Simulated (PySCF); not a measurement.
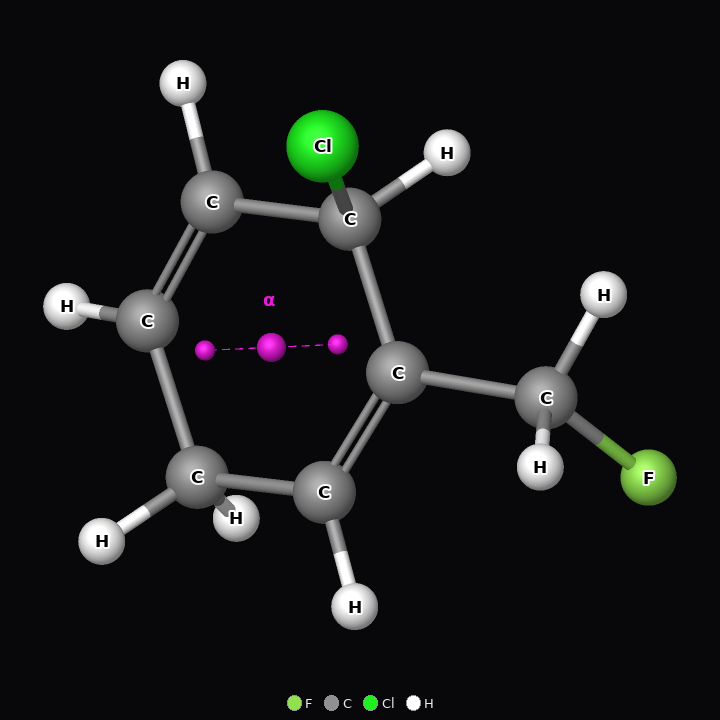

The small points mark where nucleus-independent chemical shifts (NICS) were computed: at the centre of each lettered ring and 1 Å above and below it. Geometry: a frame of a GFN2-xTB molecular-dynamics simulation, not a minimum. Level of theory: GIAO PBE0/pcSseg-1 NMR shielding, non-relativistic, gas phase (PySCF 2.14.0).

Give NICS(0), NICS(1) and the out-of-plane component NICS(1)zz for each ring (means of the two sides).

```csv
ring,members,NICS(0),NICS(1),NICS(1)zz
α,C6,1.6,−1.5,0.9
```

Values in ppm.

What do the values say about the ring currents?

Answer. Ring α: weak, as in a non-aromatic ring. NICS is one index among several.

Run time: the PBE0/pcSseg-1 NMR shielding run behind this (17 atoms in its input) took 1.8 min (wall time) on one thread (processor not recorded).
